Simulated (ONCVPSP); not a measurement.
# Palladium: generating and testing an ONCV potential

Aim: build the potential from the settings below, then test how well it stands in for the atom: other configurations, scattering, ghost states and the plane-wave cutoff that it needs.

Method: ONCVPSP 4.0.1, PW91, scalar-relativistic.

## Step 1: The atom and the settings

The settings as typed:

```
element                 : palladium (Pd, Z = 46)
type                    : optimised norm-conserving Vanderbilt (ONCV)
frozen core             : [Ar] 3d10 4s2
valence charge          : 16
reference configuration : 4p6 4d9 5s1
partial waves           : 5s: rc 2.40 bohr, ncon 3, nbas 7, qcut 3.1 1/bohr, 1 projector; 4p: rc 1.35 bohr, ncon 4, nbas 8, qcut 11 1/bohr, 2 projectors, debl 3.9 Ha; 4d: rc 2.10 bohr, ncon 3, nbas 8, qcut 7.1 1/bohr, 2 projectors, debl 0.9 Ha
local potential         : polynomial inside 1.15 bohr (lpopt 4, dvloc0 1 Ha)
core correction         : polynomial model core, fcfact 0.75
```

An earlier all-electron run gives the scale for the radii.

All-electron outer shells of the reference configuration (PW91, scalar-relativistic, ld1.x):

```csv
shell,level (eV),outermost node (bohr),outermost maximum (bohr)
4s,-88.78,0.45,0.85
4p,-54.53,0.46,0.91
4d,-6.75,0.45,1.09
5s,-4.41,1.15,2.58
5p,-0.85,1.30,3.84
```

## Step 2: Generating the potential

Pd.dat

```
# ATOM AND REFERENCE CONFIGURATION
# atsym  z   nc   nv     iexc    psfile
  Pd 46.00    7    3  -109134      upf
#
#   n    l    f
    1    0    2.00
    2    0    2.00
    2    1    6.00
    3    0    2.00
    3    1    6.00
    3    2   10.00
    4    0    2.00
    4    1    6.00
    4    2    9.00
    5    0    1.00
#
# PSEUDOPOTENTIAL AND OPTIMIZATION
# lmax
    2
#
#   l,   rc,      ep,       ncon, nbas, qcut
    0    2.40    0.00    3    7    3.10
    1    1.35    0.00    4    8   11.00
    2    2.10    0.00    3    8    7.10
#
# LOCAL POTENTIAL
# lloc, lpopt,  rc(5),   dvloc0
    4    4    1.15    1.00
#
# VANDERBILT-KLEINMAN-BYLANDER PROJECTORs
# l, nproj, debl
    0    1    1.00
    1    2    3.90
    2    2    0.90
#
# MODEL CORE CHARGE
# icmod, fcfact, rcfact
    1    0.75    0.00
#
# LOG DERIVATIVE ANALYSIS
# epsh1, epsh2, depsh
   -4.00    5.00    0.02
#
# OUTPUT GRID
# rlmax, drl
    6.00    0.01
#
# TEST CONFIGURATIONS
# ncnf
    4
# nvcnf
#   n    l    f
    3
    4    1    6.00
    4    2   10.00
    5    0    0.00
#
    3
    4    1    6.00
    4    2    9.00
    5    0    0.00
#
    3
    4    1    6.00
    4    2    8.00
    5    0    0.00
#
    3
    4    1    5.00
    4    2   10.00
    5    0    0.00
#
```

Run with:

```console
oncvpsp.x < Pd.dat > Pd.out
```

What the program wrote to Pd.out (without the consistency checks and plot data):

```text
ONCVPSP  (Optimized Norm-Conservinng Vanderbilt PSeudopotential)
scalar-relativistic version 4.0.1

#   n    l    f        energy (Ha)
    1    0    2.00    -8.8834139E+02
    2    0    2.00    -1.2981370E+02
    2    1    6.00    -1.1640800E+02
    3    0    2.00    -2.3507391E+01
    3    1    6.00    -1.9100968E+01
    3    2   10.00    -1.2099231E+01
    4    0    2.00    -3.2627546E+00
    4    1    6.00    -2.0039340E+00
    4    2    9.00    -2.4788959E-01
    5    0    1.00    -1.6212131E-01

Reference configufation results
  iterations    28
  all-electron total energy (Ha)   -5.04664104D+03

Begin loop to  construct optimized pseudo wave functions
and semi-local pseudopoentials for all angular momenta

Calculating optimized projector #   1

 for l=   0

    Fraction of norm inside rc  0.277112
    Optimizing pswf for qcut=   3.11 a_B^-1,  ecut=   4.82 Ha
    Residual kinetic energy error=  1.17D-04 Ha

    Energy error per electron        Cutoff
         Ha          eV             Ha
         0.01000     0.27211        2.30
         0.00100     0.02721        3.68
         0.00010     0.00272        5.54
         0.00001     0.00027       20.93

   Wellstate for l =  1  n =  6
     eigenvalue =   1.8961
     asymptotic potential =   2.3961
     half-point radius =  3.3006

Calculating optimized projector #   1

 for l=   1

    Fraction of norm inside rc  0.813853
    Optimizing pswf for qcut=  11.00 a_B^-1,  ecut=  60.52 Ha
    Residual kinetic energy error=  1.91D-07 Ha

    Energy error per electron        Cutoff
         Ha          eV             Ha
         0.01000     0.27211       27.47
         0.00100     0.02721       38.43
         0.00010     0.00272       46.21
         0.00001     0.00027       52.04

Calculating optimized projector #   2

 for l=   1

    Fraction of norm inside rc  0.054812
    Optimizing pswf for qcut=  11.00 a_B^-1,  ecut=  60.52 Ha
    Residual kinetic energy error=  4.01D-07 Ha

    Energy error per electron        Cutoff
         Ha          eV             Ha
         0.01000     0.27211       14.03
         0.00100     0.02721       36.03
         0.00010     0.00272       45.61
         0.00001     0.00027       52.54

   Wellstate for l =  2  n =  5
     eigenvalue =   0.6521
     asymptotic potential =   1.1521
     half-point radius =  4.0066

Calculating optimized projector #   1

 for l=   2

    Fraction of norm inside rc  0.831569
    Optimizing pswf for qcut=   7.11 a_B^-1,  ecut=  25.25 Ha
    Residual kinetic energy error=  1.75D-06 Ha

    Energy error per electron        Cutoff
         Ha          eV             Ha
         0.01000     0.27211       15.42
         0.00100     0.02721       18.84
         0.00010     0.00272       21.45
         0.00001     0.00027       23.47

Calculating optimized projector #   2

 for l=   2

    Fraction of norm inside rc  0.140805
    Optimizing pswf for qcut=   7.11 a_B^-1,  ecut=  25.25 Ha
    Residual kinetic energy error=  2.64D-06 Ha

    Energy error per electron        Cutoff
         Ha          eV             Ha
         0.01000     0.27211       14.72
         0.00100     0.02721       18.67
         0.00010     0.00272       21.58
         0.00001     0.00027       23.88

Construct Vanderbilt / Kleinmman-Bylander projectors

B matrix Hermiticity error, ll=   1
   1   2   -5.3322E-04

  Orthonormal projector coefficients  6.4684E+00  5.8644E-01

B matrix Hermiticity error, ll=   2
   1   2    9.4059E-05

  Orthonormal projector coefficients -2.0191E+00 -8.0529E-01

Model core correction analysis
  based on d2Exc/dn_idn_j

d2excae - all-electron derivatives

   -2.818477D-02   -1.877467D-02   -1.829316D-03
   -1.881001D-02   -1.736309D-02   -3.975208D-03
   -1.969894D-03   -4.568537D-03   -4.180276D-03

d2excps - pseudofunction derivatives with no core correction

   -3.652207D-02   -2.100328D-02   -1.609848D-03
   -2.103945D-02   -1.965931D-02   -4.382341D-03
   -1.752927D-03   -4.986371D-03   -4.218966D-03

rms 2nd derivative error    3.076026E-03

Polynomial model core charge

d2excps - pseudofunction derivatives with core correction

   -2.837402D-02   -1.840445D-02   -1.562270D-03
   -1.843974D-02   -1.837577D-02   -4.305984D-03
   -1.702817D-03   -4.899317D-03   -4.170246D-03

rms 2nd derivative error    4.342409E-04

Pseudoatom total energy  -94.506321

Diagnostic tests using Vanderbilt-Kleinman-Bylander pseudopotentials
  1 or more projectors used as specified by nproj input data

   l    rcore       rmatch      e in        delta e   norm test  slope test

   0   2.4002612   2.4731384  -0.1621213   0.0000081   1.0000182   0.9993944

   1   1.3516130   1.3926509  -2.0039340  -0.0000051   1.0001613   1.0001836
   1   1.3516130   1.3926509   1.8960660   0.0000972   1.0004587   1.0004587

   2   2.1042771   2.1681676  -0.2478896  -0.0000167   1.0000784   1.0000564
   2   2.1042771   2.1681676   0.6521104   0.0000017   1.0002180   1.0002180

 Testing for bound ghosts
   n   l    E NL Schr. Eq   E Basis Diag.   E Cutoff

       0                       -3.884449     21.63  WARNING - GHOST(-)
   1   0       -0.162113       -0.155957     21.63

   2   1       -2.003939       -2.003881    166.02

   3   2       -0.247906       -0.247511     77.95

 Testing for highly-localized positive-energy ghosts
       l    <radius>/rc     E Basis Diag.   E Cutoff

Test configuration 0

   n   l     f        eae           eps        diff
   1   0  2.0000 -888.34138732
   2   0  2.0000 -129.81370254
   2   1  6.0000 -116.40799680
   3   0  2.0000  -23.50739058
   3   1  6.0000  -19.10096850
   3   2 10.0000  -12.09923106
   4   0  2.0000   -3.26275458
   4   1  6.0000   -2.00393403   -2.00393911   -5.08D-06
   4   2  9.0000   -0.24788959   -0.24790632   -1.67D-05
   5   0  1.0000   -0.16212131   -0.16211324    8.07D-06

    Total energies and differences
      AE_ref= -5.04664104D+03  AE_tst= -5.04664104D+03  dif=  0.00D+00
      PS_ref= -9.45063208D+01  PS_tst= -9.45063208D+01  dif=  8.53D-14
      PSP excitation error= -8.53D-14

Test configuration 1

   n   l     f        eae           eps        diff
   1   0  2.0000 -888.21671973
   2   0  2.0000 -129.68277473
   2   1  6.0000 -116.27751504
   3   0  2.0000  -23.37740571
   3   1  6.0000  -18.97096898
   3   2 10.0000  -11.96878801
   4   0  2.0000   -3.13860628
   4   1  6.0000   -1.88404393   -1.88197203    2.07D-03
   4   2 10.0000   -0.15109564   -0.15118577   -9.01D-05

    Total energies and differences
      AE_ref= -5.04664104D+03  AE_tst= -5.04669634D+03  dif= -5.53D-02
      PS_ref= -9.45063208D+01  PS_tst= -9.45613559D+01  dif= -5.50D-02
      PSP excitation error= -2.70D-04

Test configuration 2

   n   l     f        eae           eps        diff
   1   0  2.0000 -888.63373749
   2   0  2.0000 -130.10191796
   2   1  6.0000 -116.69644753
   3   0  2.0000  -23.79697111
   3   1  6.0000  -19.39053690
   3   2 10.0000  -12.38844265
   4   0  2.0000   -3.55609343
   4   1  6.0000   -2.29849745   -2.29638365    2.11D-03
   4   2  9.0000   -0.53978842   -0.53966055    1.28D-04

    Total energies and differences
      AE_ref= -5.04664104D+03  AE_tst= -5.04635879D+03  dif=  2.82D-01
      PS_ref= -9.45063208D+01  PS_tst= -9.42237661D+01  dif=  2.83D-01
      PSP excitation error= -3.04D-04

Test configuration 3

psatom: WARNING lschvkbb convergence error n,l,iter=   1   0  20
ea(ii),et,emin,emax -3.327927E-01 -3.449969E-01 -3.449969E-01 -3.449969E-01
run_config: WARNING for fully non-local PS atom, stg. 1
 WARNING no output for configuration 4

Test configuration 4

psatom: WARNING lschvkbb convergence error n,l,iter=   1   0  39
ea(ii),et,emin,emax -3.327981E-01 -3.395353E-01 -3.395353E-01 -3.395353E-01
run_config: WARNING for fully non-local PS atom, stg. 1
 WARNING no output for configuration 5
```

Run time: 3.5 s. Hardware: 1 thread, shared host.

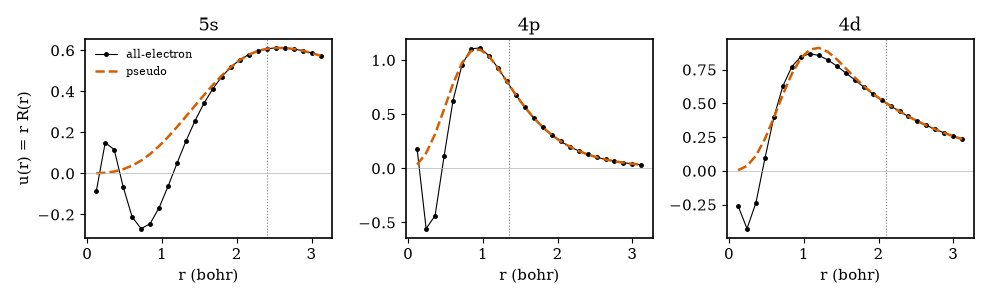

All-electron and pseudo partial waves (5s, 4p, 4d), with the matching radii dotted. The curves join 26 sampled radii, too few to resolve the innermost nodes.

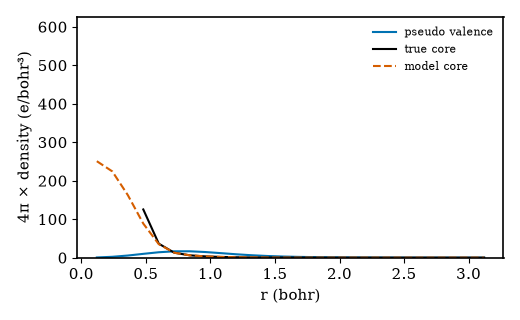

Valence density, true core and model core. The true core is left out near the nucleus, where the program caps it.

## Step 3: The configuration tests of the same run

2 tests gave no usable energy difference (4p6 4d8 5s0; 4p5 4d10 5s0).

Energies count from the reference configuration 4p6 4d9 5s1; the error is all-electron less pseudo.

| valence configuration | charge | ΔE all-electron (eV) | error AE − PS (meV) |
| --- | --- | --- | --- |
| 4p6 4d10 5s0 | 0 | -1.505 | -7.3 |
| 4p6 4d9 5s0 | +1 | 7.680 | -8.3 |

## Step 4: Does it scatter like the atom?

Taken from the files of the generation run. The phase is arctan(r·R′/R) of the radial function R, unwrapped, with energies in Ha. A pole is an energy at which the radial function vanishes at the test radius. The pseudo phase is shifted by a multiple of π to meet the all-electron one at the reference energy. Levels narrower than the energy grid can be missing from the poles. The last column is the largest difference on the grid between −0.5 and +0.5 Ha.

| channel | radius (bohr) | reference (Ha) | poles AE | poles PS | window around the reference with phases within 0.05 rad (Ha) | largest difference near zero (rad) |
| --- | --- | --- | --- | --- | --- | --- |
| s | 2.43 | -0.16 | -3.25, 1.33 | 1.12, 3.64 | -3.2 to 1.2 | 0.008 |
| p | 1.37 | -2.00 | -0.49 | -0.49 | the whole range | 0.000 |
| d | 2.13 | -0.25 | 0.09, 4.65 | 0.09, 4.33 | the whole range | 0.000 |

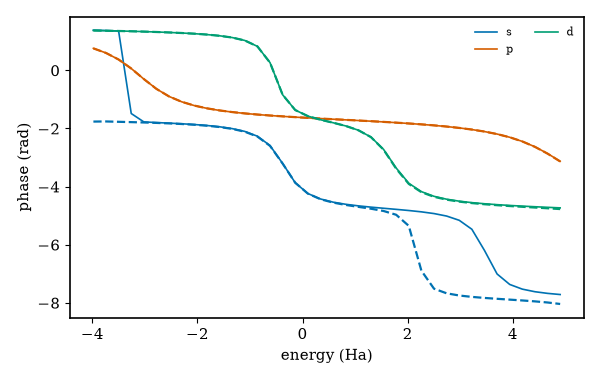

All-electron (solid) and pseudo (dashed) phases against energy.

## Step 5: Convergence and ghost test

Read off the output, the cutoffs (Ha) at which the residual kinetic energy of the hardest occupied pseudo-wave falls to 1 and 0.1 mHa per electron: 38 Ha and 46 Ha.

The program's own ghost test: GHOST(-) flagged for s at -105.7 eV; no localised positive-energy state flagged.

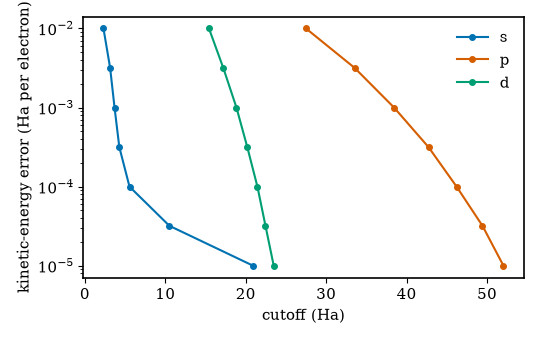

Convergence profile of the first projector's wave in each channel.

## Step 6: Results

```
                                                quantity                                         value
  cutoffs for 1 and 0.1 mHa per electron, occupied waves                               38 Ha and 46 Ha
                                            bound ghosts                               s at -105.70 eV
                                          GHOST(+) flags                            none at low energy
                            largest test error (AE − PS)  -8.3 meV, for 4p6 4d9 5s0 (2 tests unsolved)
largest phase difference near zero energy, channels read                                     0.008 rad
 rms error of d²Exc/dn², without and with the model core                             3.08 and 0.43 mHa
```

In words: It has a bound ghost (s), a state that the atom doesn't have, and that rules the file out. The worst unpolarised test, 4p6 4d9 5s0, is off by 8.3 meV on 7.7 eV; by total energies transferability rates as good where solved. Atomic tests can pass in spite of a ghost, since they solve only for the levels asked. Of the tests 2 gave no usable energy difference, which is a warning in itself. The potential is hard: the looser tolerance needs 38 Ha. At the looser tolerance the 4p wave is the slowest; 4d needs 19 Ha. Near zero energy the phases of the channels with partial waves agree within 0.008 rad. These are tests on the free atom; a crystal test is still owed.
